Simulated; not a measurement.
# LiBe2S3: from a guess to a relaxed structure, part 2 of 3

Aim: relax a trial structure of LiBe2S3 and see where it ends.

DFT PBE, scalar-relativistic, plane waves, PAW. Earlier steps stand in the parts before.

## 4. Relaxation on the finer mesh

The end of the coarse run is made exact in the group found at a tolerance of 0.06 Å and reduced to its primitive cell.

input.yaml reads:

```yaml
crystal:
  lattice:
    - [3.2894376127, 0.0, 0.0]
    - [-1.6447188064, 2.8487365368, 0.0]
    - [0.0, 0.0, 8.8679211682]
  atoms:
    - { symbol: Li, position: [0.0, 0.0, 0.5] }
    - { symbol: Be, position: [0.6666666667, 0.3333333333, 0.1951335669] }
    - { symbol: Be, position: [0.3333333333, 0.6666666667, 0.8048664331] }
    - { symbol: S, position: [0.0, 0.0, 0.0] }
    - { symbol: S, position: [0.3333333333, 0.6666666667, 0.3031299818] }
    - { symbol: S, position: [0.6666666667, 0.3333333333, 0.6968700182] }
basis:
  ecutwfc: 420
kpoints:
  mp_grid: { grid: [12, 12, 4] }
hamiltonian:
  xc: pbe
scf:
  occupations: { method: gaussian, width: 0.1 }
output:
  forces: true
  stress: true
  eigenvalues: true
  write_density: true
  write_potential: true
  elf: true
  volumetric_format: npy
relax:
  adjacent_minimum: "off"
  f_tol: 0.01
  max_steps: 80
  cell: { stress_tol: 0.05 }
```

On the command line:

```
> dft run input.yaml --threads 1 --pin off --max-ram 2048MiB --backend cpu --events-out ev --progress --plain --runs-dir out
```

Standard output:

```text
Warning: RAYON_NUM_THREADS=1 ignored (pool sized by the plan → 1); use --threads N
Engine: dft, aarch64-unknown-linux-gnu
Pseudopotentials: kind: paw
Pseudopotential: Li, paw, valence charge 3, recommended cutoff 420 eV (normal), Li.paw
Pseudopotential: Be, paw, valence charge 2, recommended cutoff 420 eV (normal), Be.paw
Pseudopotential: S, paw, valence charge 6, recommended cutoff 420 eV (normal), S.paw
Functional definition: PBE
  parameter kappa = 0.804
  parameter beta = 0.06672455060314922
  exchange = pbe_x(kappa = kappa, mu = beta*pi^2/3)
  correlation = pbe_c(beta = beta)
Crystal: 6 atoms, lattice volume = 83.099 Å³
Basis set: ecut = 420 eV, 1661 PW (Γ), exchange–correlation on 48×48×120 points (8 copies of the dense FFT grid, shifted against one another)
Bands: 19, of which v1, the nominal top of the filled ones, is band 13 counted from 1 (12 counted from 0)
Symmetry: 12 space group operations
Space group: P-3m1 (ITA 164), of the structure as read, at distance tolerance 4.4e-5 Å
k-points: 69 of 576
Non-local potential: Li, projectors of the file, l = 0: 3, l = 1: 2, l = 2: 1
Non-local potential: Be, projectors of the file, l = 0: 2, l = 1: 2, l = 2: 1
Non-local potential: S, projectors of the file, l = 0: 2, l = 1: 2, l = 2: 2
PAW form: soft (Blöchl's): semilocal exchange-correlation on the pseudo side does not see the compensation charge
PAW one-centre angular grid: Li, 110 points (default); XC on 64 Gauss nodes
PAW one-centre angular grid: Be, 110 points (default); XC on 64 Gauss nodes
PAW one-centre angular grid: S, 110 points (default); XC on 64 Gauss nodes
Initial density: superposition of atomic densities (neutral atoms: chi_scale 0, normalization atom), corrected by the library's trained network
Initial wavefunctions: pseudopotential atomic-orbital guess
Functional: x = pbe(κ = 0.804, μ = 0.2195149727645171), c = pbe(β = 0.06672455060314922)
SCF iter   1: F=—  HF=-3100.286985 eV  |F-HF|=—  |Δ(HF+E_count)|=         —  Δρ=2.90e-3  dr2=9.78e-3  ethr=1.77e-3  ⟨swp⟩=6.5  Hψ=7259  notcnv=0
preconditioner: auto → Kerker (q_TF=auto, 2.233 Å⁻¹)  [metal: Δε(μ)=0.013 eV  Ē_g=10.572 eV  σ=0.100 eV  W_gap=0.08  n_scr=12 (ndim 8)  ℏωp=19.5 eV  f_vac=0.000  D(μ)=3.04/eV (n_scr^D=24)]
SCF iter   2: F=—  HF=-3100.285291 eV  |F-HF|=—  |Δ(HF+E_count)|=   1.69e-3  Δρ=1.63e-3  dr2=3.32e-3  ethr=3.91e-5  ⟨swp⟩=1.1  Hψ=1877  notcnv=0
SCF iter   3: F=—  HF=-3100.284874 eV  |F-HF|=—  |Δ(HF+E_count)|=   4.17e-4  Δρ=3.40e-4  dr2=2.53e-4  ethr=1.33e-5  ⟨swp⟩=2.1  Hψ=1989  notcnv=0
SCF iter   4: F=—  HF=-3100.284836 eV  |F-HF|=—  |Δ(HF+E_count)|=   3.79e-5  Δρ=1.73e-4  dr2=5.68e-5  ethr=1.01e-6  ⟨swp⟩=1.0  Hψ=1202  notcnv=0
SCF iter   5: F=—  HF=-3100.284825 eV  |F-HF|=—  |Δ(HF+E_count)|=   1.08e-5  Δρ=3.59e-5  dr2=5.43e-6  ethr=2.27e-7  ⟨swp⟩=2.8  Hψ=1852  notcnv=0
SCF iter   6: F=—  HF=-3100.284825 eV  |F-HF|=—  |Δ(HF+E_count)|=   3.60e-7  Δρ=1.02e-5  dr2=6.65e-7  ethr=2.17e-8  ⟨swp⟩=2.0  Hψ=1688  notcnv=0
SCF iter   7: F=-3100.284825 eV  HF=-3100.284825 eV  |F-HF|=3.93e-8  |Δ(HF+E_count)|=   9.18e-8  Δρ=4.97e-6  dr2=5.31e-8  ethr=4.00e-10  ⟨swp⟩=12.4  Hψ=8865  notcnv=0
SCF 1 converged in 7 iterations: F = -3100.284825 eV  dr2 = 5.31e-8
relax step   1: F+E_penalty+E_count = -3100.28482452 eV  Δ(F+E_penalty+E_count) = +0.000e0 eV  max|allowed force component| = 2.483e-2 eV/Å  Δτ_max = 0.0000 Å  P = +0.135 GPa  Ω = 83.099 Å³  (7 SCF iters, dr2 threshold 1.00e-7 eV, accepted)
Crystal: 6 atoms, lattice volume = 83.243 Å³
Initial density: handed on by an earlier stage of this run
Initial wavefunctions: those handed on with the density
iter 1 solved again at ethr=5.54e-6 eV; its pass at ethr=3.10e-3 eV (dr2=1.38e-3 eV) is discarded
SCF iter   1: F=—  HF=-3100.285455 eV  |F-HF|=—  |Δ(HF+E_count)|=         —  Δρ=7.08e-4  dr2=1.39e-3  ethr=5.54e-6  ⟨swp⟩=2.8  Hψ=7067  notcnv=0
preconditioner: auto → Kerker (q_TF=auto, 2.233 Å⁻¹)  [metal: Δε(μ)=0.015 eV  Ē_g=10.576 eV  σ=0.100 eV  W_gap=0.08  n_scr=12 (ndim 8)  ℏωp=19.5 eV  f_vac=0.000  D(μ)=2.97/eV (n_scr^D=24)]
SCF iter   2: F=—  HF=-3100.285367 eV  |F-HF|=—  |Δ(HF+E_count)|=   8.88e-5  Δρ=3.98e-4  dr2=5.48e-4  ethr=5.54e-6  ⟨swp⟩=1.0  Hψ=1311  notcnv=0
SCF iter   3: F=—  HF=-3100.285309 eV  |F-HF|=—  |Δ(HF+E_count)|=   5.77e-5  Δρ=6.19e-5  dr2=2.11e-5  ethr=2.19e-6  ⟨swp⟩=1.0  Hψ=1311  notcnv=0
SCF iter   4: F=—  HF=-3100.285311 eV  |F-HF|=—  |Δ(HF+E_count)|=   1.71e-6  Δρ=2.30e-5  dr2=1.56e-6  ethr=8.44e-8  ⟨swp⟩=1.3  Hψ=1374  notcnv=0
SCF iter   5: F=—  HF=-3100.285311 eV  |F-HF|=—  |Δ(HF+E_count)|=   1.23e-7  Δρ=8.09e-6  dr2=9.77e-8  ethr=6.24e-9  ⟨swp⟩=2.2  Hψ=1624  notcnv=0
SCF iter   6: F=-3100.285311 eV  HF=-3100.285311 eV  |F-HF|=7.22e-9  |Δ(HF+E_count)|=   7.75e-9  Δρ=2.21e-6  dr2=1.07e-8  ethr=1.87e-10  ⟨swp⟩=7.5  Hψ=6920  notcnv=0
the search or the solves at the SCF's close seem to have found levels that the self-consistency loop had missed (the run counts 1). By its estimate they hold under 1e-12 electrons; where the run keeps them, the occupations were computed again with them
SCF 2 converged in 6 iterations: F = -3100.285311 eV  dr2 = 1.07e-8
relax step   2: F+E_penalty+E_count = -3100.28531056 eV  Δ(F+E_penalty+E_count) = -4.860e-4 eV  max|allowed force component| = 2.963e-2 eV/Å  Δτ_max = 0.0096 Å  P = -0.011 GPa  Ω = 83.243 Å³  energy of the carried Pulay correction = -8.255e-6 eV  (6 SCF iters, dr2 threshold 4.67e-8 eV, accepted)
Crystal: 6 atoms, lattice volume = 83.346 Å³
iter 1 solved again at ethr=1.41e-6 eV; its pass at ethr=3.10e-3 eV (dr2=3.53e-4 eV) is discarded
SCF iter   1: F=—  HF=-3100.285544 eV  |F-HF|=—  |Δ(HF+E_count)|=         —  Δρ=3.69e-4  dr2=3.59e-4  ethr=1.41e-6  ⟨swp⟩=2.6  Hψ=6719  notcnv=0
preconditioner: auto → Kerker (q_TF=auto, 2.232 Å⁻¹)  [metal: Δε(μ)=0.025 eV  Ē_g=10.571 eV  σ=0.100 eV  W_gap=0.14  n_scr=12 (ndim 8)  ℏωp=19.5 eV  f_vac=0.000  D(μ)=2.98/eV (n_scr^D=24)]
SCF iter   2: F=—  HF=-3100.285521 eV  |F-HF|=—  |Δ(HF+E_count)|=   2.26e-5  Δρ=2.03e-4  dr2=1.32e-4  ethr=1.41e-6  ⟨swp⟩=1.0  Hψ=1311  notcnv=0
SCF iter   3: F=—  HF=-3100.285508 eV  |F-HF|=—  |Δ(HF+E_count)|=   1.30e-5  Δρ=2.94e-5  dr2=3.64e-6  ethr=5.30e-7  ⟨swp⟩=1.0  Hψ=1311  notcnv=0
SCF iter   4: F=—  HF=-3100.285529 eV  |F-HF|=—  |Δ(HF+E_count)|=   2.06e-5  Δρ=8.81e-6  dr2=1.77e-7  ethr=1.46e-8  ⟨swp⟩=2.1  Hψ=1823  notcnv=0
iter 5 did not close the SCF: its close was put off for the readings that it lacked (scf_convergence_deferred on its scf_iter line)
SCF iter   5: F=-3100.285529 eV  HF=-3100.285529 eV  |F-HF|=1.08e-8  |Δ(HF+E_count)|=   1.22e-8  Δρ=2.51e-6  dr2=1.85e-8  ethr=7.09e-10  ⟨swp⟩=1.8  Hψ=1707  notcnv=0
SCF iter   6: F=-3100.285529 eV  HF=-3100.285529 eV  |F-HF|=6.54e-10  |Δ(HF+E_count)|=   1.51e-9  Δρ=6.97e-7  dr2=1.24e-9  ethr=7.39e-11  ⟨swp⟩=5.0  Hψ=6820  notcnv=0
SCF 3 converged in 6 iterations: F = -3100.285529 eV  dr2 = 1.24e-9
relax step   3: F+E_penalty+E_count = -3100.28552891 eV  Δ(F+E_penalty+E_count) = -2.184e-4 eV  max|allowed force component| = 2.848e-2 eV/Å  Δτ_max = 0.0053 Å  P = -0.048 GPa  Ω = 83.346 Å³  energy of the carried Pulay correction = -1.411e-5 eV  (6 SCF iters, dr2 threshold 5.49e-8 eV, accepted)
Crystal: 6 atoms, lattice volume = 83.580 Å³
Basis set: ecut = 420 eV, 1685 PW (Γ), exchange–correlation on 48×48×120 points (8 copies of the dense FFT grid, shifted against one another)
iter 1 solved again at ethr=1.02e-5 eV; its pass at ethr=3.10e-3 eV (dr2=2.56e-3 eV) is discarded
SCF iter   1: F=—  HF=-3100.286100 eV  |F-HF|=—  |Δ(HF+E_count)|=         —  Δρ=1.04e-3  dr2=2.66e-3  ethr=1.02e-5  ⟨swp⟩=2.3  Hψ=7088  notcnv=0
preconditioner: auto → Kerker (q_TF=auto, 2.231 Å⁻¹)  [metal: Δε(μ)=0.019 eV  Ē_g=10.568 eV  σ=0.100 eV  W_gap=0.11  n_scr=12 (ndim 8)  ℏωp=19.5 eV  f_vac=0.000  D(μ)=2.87/eV (n_scr^D=24)]
SCF iter   2: F=—  HF=-3100.285846 eV  |F-HF|=—  |Δ(HF+E_count)|=   2.54e-4  Δρ=4.40e-4  dr2=3.07e-4  ethr=1.02e-5  ⟨swp⟩=1.0  Hψ=1311  notcnv=0
SCF iter   3: F=—  HF=-3100.285810 eV  |F-HF|=—  |Δ(HF+E_count)|=   3.52e-5  Δρ=1.59e-4  dr2=5.43e-5  ethr=1.23e-6  ⟨swp⟩=1.0  Hψ=1311  notcnv=0
SCF iter   4: F=—  HF=-3100.285863 eV  |F-HF|=—  |Δ(HF+E_count)|=   5.31e-5  Δρ=3.87e-5  dr2=1.88e-6  ethr=2.17e-7  ⟨swp⟩=2.0  Hψ=1901  notcnv=0
SCF iter   5: F=—  HF=-3100.285862 eV  |F-HF|=—  |Δ(HF+E_count)|=   1.30e-6  Δρ=1.63e-5  dr2=8.13e-7  ethr=7.54e-9  ⟨swp⟩=2.4  Hψ=1960  notcnv=0
SCF iter   6: F=-3100.285862 eV  HF=-3100.285862 eV  |F-HF|=7.36e-9  |Δ(HF+E_count)|=   7.38e-8  Δρ=3.22e-6  dr2=1.96e-8  ethr=2.03e-10  ⟨swp⟩=6.7  Hψ=7010  notcnv=0
SCF 4 converged in 6 iterations: F = -3100.285862 eV  dr2 = 1.96e-8
relax step   4: F+E_penalty+E_count = -3100.28586208 eV  Δ(F+E_penalty+E_count) = -3.332e-4 eV  max|allowed force component| = 4.352e-3 eV/Å  Δτ_max = 0.0163 Å  P = -0.031 GPa  Ω = 83.580 Å³  energy of the carried Pulay correction = -2.740e-5 eV  (6 SCF iters, dr2 threshold 5.07e-8 eV, accepted)
Crystal: 6 atoms, lattice volume = 83.545 Å³
iter 1 solved again at ethr=1.11e-7 eV; its pass at ethr=3.10e-3 eV (dr2=2.78e-5 eV) is discarded
SCF iter   1: F=—  HF=-3100.285842 eV  |F-HF|=—  |Δ(HF+E_count)|=         —  Δρ=1.62e-4  dr2=2.01e-5  ethr=1.11e-7  ⟨swp⟩=2.0  Hψ=7267  notcnv=0
preconditioner: auto → Kerker (q_TF=auto, 2.231 Å⁻¹)  [metal: Δε(μ)=0.012 eV  Ē_g=10.563 eV  σ=0.100 eV  W_gap=0.06  n_scr=12 (ndim 8)  ℏωp=19.5 eV  f_vac=0.000  D(μ)=2.94/eV (n_scr^D=24)]
SCF iter   2: F=—  HF=-3100.285903 eV  |F-HF|=—  |Δ(HF+E_count)|=   6.04e-5  Δρ=8.41e-5  dr2=6.41e-6  ethr=8.05e-8  ⟨swp⟩=1.0  Hψ=1311  notcnv=0
SCF iter   3: F=—  HF=-3100.285900 eV  |F-HF|=—  |Δ(HF+E_count)|=   2.63e-6  Δρ=1.04e-5  dr2=4.33e-7  ethr=2.56e-8  ⟨swp⟩=2.2  Hψ=2030  notcnv=0
SCF iter   4: F=—  HF=-3100.285900 eV  |F-HF|=—  |Δ(HF+E_count)|=   5.84e-8  Δρ=4.06e-6  dr2=3.49e-8  ethr=1.73e-9  ⟨swp⟩=2.3  Hψ=1812  notcnv=0
iter 5 did not close the SCF: its close was put off for the readings that it lacked (scf_convergence_deferred on its scf_iter line)
SCF iter   5: F=-3100.285900 eV  HF=-3100.285900 eV  |F-HF|=3.54e-9  |Δ(HF+E_count)|=   4.82e-9  Δρ=1.33e-6  dr2=5.60e-9  ethr=1.40e-10  ⟨swp⟩=2.1  Hψ=2005  notcnv=0
SCF iter   6: F=-3100.285900 eV  HF=-3100.285900 eV  |F-HF|=2.10e-10  |Δ(HF+E_count)|=  4.86e-10  Δρ=4.13e-7  dr2=3.67e-10  ethr=2.24e-11  ⟨swp⟩=4.1  Hψ=6218  notcnv=0
SCF 5 converged in 6 iterations: F = -3100.285900 eV  dr2 = 3.67e-10
relax step   5: F+E_penalty+E_count = -3100.28590011 eV  Δ(F+E_penalty+E_count) = -3.803e-5 eV  max|allowed force component| = 2.719e-3 eV/Å  Δτ_max = 0.0015 Å  P = +0.004 GPa  Ω = 83.545 Å³  energy of the carried Pulay correction = -2.543e-5 eV  (6 SCF iters, dr2 threshold 9.85e-9 eV, accepted)
Initial wavefunctions: pseudopotential atomic-orbital guess (no wavefunctions were taken with the density)
iter 1 solved again at ethr=1.44e-6 eV; its pass at ethr=3.10e-3 eV (dr2=3.61e-4 eV) is discarded
SCF iter   1: F=—  HF=-3100.285861 eV  |F-HF|=—  |Δ(HF+E_count)|=         —  Δρ=1.36e-5  dr2=7.89e-9  ethr=1.44e-6  ⟨swp⟩=2.3  Hψ=9828  notcnv=0
eigensolver tolerance schedule: the retry pair's looser diagonalisation over-reported the residual by 45727.86 of it (diagonalisation noise at an unbounded share of the residual, at the tolerance the schedule requests for it); recorded, not acted on — ethr = c·dr2/N_el stays at c = 1.0e-1
preconditioner: auto → Kerker (q_TF=auto, 2.231 Å⁻¹)  [metal: Δε(μ)=0.011 eV  Ē_g=10.563 eV  σ=0.100 eV  W_gap=0.06  n_scr=12 (ndim 8)  ℏωp=19.5 eV  f_vac=0.000  D(μ)=2.94/eV (n_scr^D=24)]
SCF iter   2: F=—  HF=-3100.285924 eV  |F-HF|=—  |Δ(HF+E_count)|=   6.30e-5  Δρ=6.93e-6  dr2=2.15e-9  ethr=3.15e-11  ⟨swp⟩=3.0  Hψ=2941  notcnv=0
SCF iter   3: F=—  HF=-3100.285924 eV  |F-HF|=—  |Δ(HF+E_count)|=   2.71e-7  Δρ=3.66e-6  dr2=6.85e-10  ethr=8.62e-12  ⟨swp⟩=1.0  Hψ=1311  notcnv=0
iter 4 did not close the SCF: its close was put off for the readings that it lacked (scf_convergence_deferred on its scf_iter line)
SCF iter   4: F=-3100.285924 eV  HF=-3100.285924 eV  |F-HF|=4.55e-12  |Δ(HF+E_count)|=   1.03e-7  Δρ=1.11e-7  dr2=2.75e-11  ethr=2.74e-12  ⟨swp⟩=2.9  Hψ=2331  notcnv=0
iter 5 did not close the SCF: its close was put off for the readings that it lacked (scf_convergence_deferred on its scf_iter line)
SCF iter   5: F=-3100.285924 eV  HF=-3100.285924 eV  |F-HF|=0.00e0  |Δ(HF+E_count)|=  8.19e-12  Δρ=3.27e-8  dr2=3.39e-12  ethr=1.00e-12  ⟨swp⟩=1.0  Hψ=1311  notcnv=0
iter 6 did not close the SCF: its close was put off for the readings that it lacked (scf_convergence_deferred on its scf_iter line)
SCF iter   6: F=-3100.285924 eV  HF=-3100.285924 eV  |F-HF|=4.55e-13  |Δ(HF+E_count)|=  1.36e-12  Δρ=1.08e-8  dr2=2.18e-13  ethr=1.00e-12  ⟨swp⟩=1.0  Hψ=1311  notcnv=0
iter 7 did not close the SCF: its close was put off for the readings that it lacked (scf_convergence_deferred on its scf_iter line)
SCF iter   7: F=-3100.285924 eV  HF=-3100.285924 eV  |F-HF|=0.00e0  |Δ(HF+E_count)|=    0.00e0  Δρ=8.33e-9  dr2=5.67e-14  ethr=1.00e-12  ⟨swp⟩=1.0  Hψ=1311  notcnv=0
SCF iter   8: F=-3100.285924 eV  HF=-3100.285924 eV  |F-HF|=9.09e-13  |Δ(HF+E_count)|=  4.55e-13  Δρ=4.05e-9  dr2=1.09e-14  ethr=1.00e-12  ⟨swp⟩=2.8  Hψ=3788  notcnv=0
SCF 6 converged in 8 iterations: F = -3100.285924 eV  dr2 = 1.09e-14
relax step   6: F+E_penalty+E_count = -3100.28592392 eV  Δ(F+E_penalty+E_count) = -2.381e-5 eV  max|allowed force component| = 2.719e-3 eV/Å  Δτ_max = 0.0000 Å  P = +0.004 GPa  Ω = 83.545 Å³  stress off target by 1.53e-2 GPa  SCF on the basis re-selected at this cell (its energy is not comparable with the rows above)  (8 SCF iters)
basis re-selected at this cell: Δ(F+E_penalty+E_count) = -2.381e-5 eV, ΔP = +0.000 GPa vs the last step (what re-selecting the basis moved, of the pressure what is left beyond the Pulay correction that the steps carried, after the strain that the cell walked since its last selection, with what the two solves' SCF thresholds leave and, on support functions, any second-order correction that the steps lacked; it is no measure of the basis error at this ecutwfc). This SCF's stress stands 1.53e-2 GPa from its target on what of the cell is left free (relax.cell.stress_tol is 5.00e-2 GPa) and its largest allowed force component is 2.72e-3 eV/Å (relax.f_tol is 1.00e-2 eV/Å): within both
SCF converged after 8 iterations
Free energy (F): -3100.285924 eV
Harris-Foulkes:  -3100.285924 eV  (|F-HF|=9.09e-13)
Internal energy: -3100.271211 eV  (E = F + TS)
E sigma→0 (E₀):  -3100.278567 eV
Entropy (-TS):   -0.014713 eV (-2.452 meV/atom)
Fermi energy:    5.785450 eV
--- Per-component energies (eV) ---
  E_band       = -63.543399
  E_kinetic    = 382.315473
  E_local      = -390.814624  (includes V_loc(G=0)·N_el)
  E_nonlocal   = 60.668465
  E_hartree    = 116.250622
  E_xc         = -341.653525
  E_vxc        = -318.004982  (∫ρ·V_xc dr)
  E_paw        = -1940.762263  (= ΣΔE_a)
  E_vpaw       = -30.208983  (= ΣTr[D̂ρ^β])
  E_aug_tail   = 0.000010  (compensation charges beyond the density's cutoff)
  E_ewald      = -986.275368
  E_smearing   = -0.014713  (= −TS)
  E_closure    = 0.000000  (closes the sum)
  Σ components = -3100.285924   (vs F -3100.285924, Δ=0.00e0)
--- Forces (eV/Å), atoms counted from 1 ---
  atom   1  Li    -0.00000000     0.00000000     0.00000000
  atom   2  Be     0.00000000    -0.00000000     0.00095949
  atom   3  Be    -0.00000000     0.00000000    -0.00095949
  atom   4  S      0.00000000     0.00000000     0.00000000
  atom   5  S     -0.00000000     0.00000000    -0.00271862
  atom   6  S      0.00000000     0.00000000     0.00271862
  max |Σ_I F_I| component: 9.25e-18 eV/Å
--- Stress (GPa, compression-positive) ---
       -0.001418       0.000000       0.000000
       -0.000000      -0.001418       0.000000
        0.000000       0.000000       0.015338
  P = ⅓ Tr σ = 0.0042 GPa (0.042 kbar)
--- Band table (eV; the first three rows and the last of 69) ---
  k-point 0: bands = ["-39.4014", "-8.1298", "-7.4842", "-6.5549", "0.7858", "2.0174", "5.6714", "5.6714", "5.6772", "5.7413", "5.7413", "6.4193", "6.4193", "10.5682", "11.7196", "11.8001", "11.8001", "11.9765", "12.2685"]
  k-point 1: bands = ["-39.4014", "-8.0975", "-7.5605", "-6.4982", "0.4738", "2.6151", "5.1934", "5.6785", "5.6785", "5.7345", "5.7345", "6.4189", "6.4189", "10.9379", "11.6736", "11.6736", "11.7304", "12.1388", "12.4532"]
  k-point 2: bands = ["-39.4014", "-8.0568", "-7.6401", "-6.4464", "0.2644", "3.3267", "4.5164", "5.6881", "5.6881", "5.7253", "5.7253", "6.4185", "6.4185", "11.1853", "11.5889", "11.5889", "12.1048", "12.2680", "12.6000"]
  k-point 68: bands = ["-39.3952", "-5.7119", "-5.7119", "-5.4278", "0.8602", "0.8602", "0.8893", "1.7278", "2.3194", "2.3194", "3.9968", "3.9968", "4.8653", "10.5062", "10.5062", "11.5574", "12.2123", "12.2123", "12.3517"]
--- Relaxed structure (5 steps of the walk, 5 accepted, 1 SCFs on fresh bases) ---
  F+E_penalty+E_count = -3100.28592392 eV   max|allowed force component| = 2.719e-3 eV/Å   (the final SCF, on the basis selected at the relaxed cell)
  cell:  # Å, volume = 83.5449 Å³
    - [3.2956273294200966, 2.8921852783445022e-11, 1.1551344878096275e-43]
    - [-1.6478136647350954, 2.8540969886696095, 1.1399220806308737e-32]
    - [0.0, 3.548499139340744e-32, 8.882042781388659]
  atoms:
    - { symbol: Li, position: [-6.228639014174724e-35, 1.5903950367968925e-35, 0.5] }
    - { symbol: Be, position: [0.6666666666666665, 0.3333333333333333, 0.19848237060473678] }
    - { symbol: Be, position: [0.3333333333333333, 0.6666666666666666, 0.8015176293952632] }
    - { symbol: S, position: [-6.045945925846573e-35, -8.656209148213058e-35, 1.0188428530967406e-21] }
    - { symbol: S, position: [0.3333333333333333, 0.6666666666666666, 0.30411464777418945] }
    - { symbol: S, position: [0.6666666666666665, 0.3333333333333333, 0.6958853522258107] }
```

Wall time 37 s (1 thread of Arm Neoverse V1, shared host); peak memory 0.4 GiB.

Relaxation path:

| step | energy from step 1 (eV/cell) | largest force component (eV/Å) | pressure (GPa) | volume (Å³) |
| --- | --- | --- | --- | --- |
| 1 | 0.0000 | 0.0248 | 0.13 | 83.10 |
| 2 | -0.0005 | 0.0296 | -0.01 | 83.24 |
| 3 | -0.0007 | 0.0285 | -0.05 | 83.35 |
| 4 | -0.0010 | 0.0044 | -0.03 | 83.58 |
| 5 | -0.0011 | 0.0027 | 0.00 | 83.54 |
| 6 | -0.0011 | 0.0027 | 0.00 | 83.54 |

Step 1 is the start. Step 6 repeats the geometry before it on a plane-wave basis chosen anew for that cell, so its energy need not be comparable with the rows above.

|  | before | after | change |
| --- | --- | --- | --- |
| a (Å) | 3.289 | 3.296 | +0.2 % |
| b (Å) | 3.289 | 3.296 | +0.2 % |
| c (Å) | 8.868 | 8.882 | +0.2 % |
| volume (Å³/atom) | 13.85 | 13.92 | +0.5 % |
| shortest distance (Å) | 2.127 | 2.121 | -0.3 % |
| space group (0.01 Å) | P-3m1 | P-3m1 | same |

Forces and stress were held to the start's 12 operations: a distortion of lower symmetry was not tested.

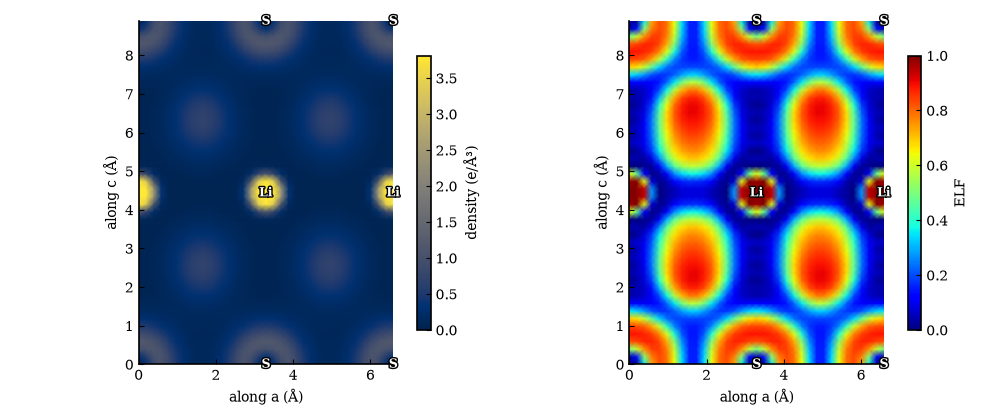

Density (left) and ELF (right) in a lattice plane of the grid's cell (edges 3.30 and 8.88 Å, at 0.000 of the third edge), which holds Li and S. Only atoms in the plane are labelled; the density scale stops at 3.81 e/Å³. Both are smooth fields of the valence electrons: close to the nuclei they are not physical.

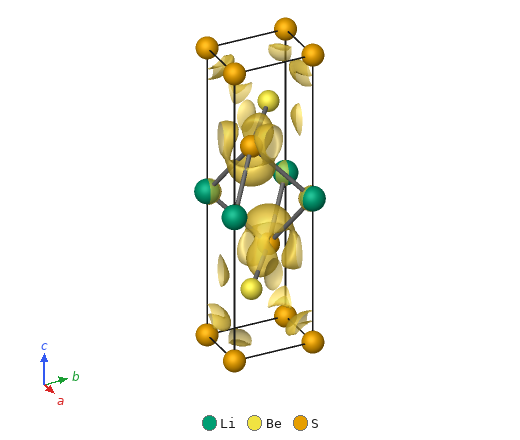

Surface of ELF = 0.85, drawn in one cell.

Maxima of ELF outside the ion cores: 0.91 on the S–Be line, 0.9 Å from S; 0.91 beside S, off the lines to its neighbours, 0.9 Å from S; 0.89 in the shell around S, 0.8 Å from S.

[end of part 2 of 3]
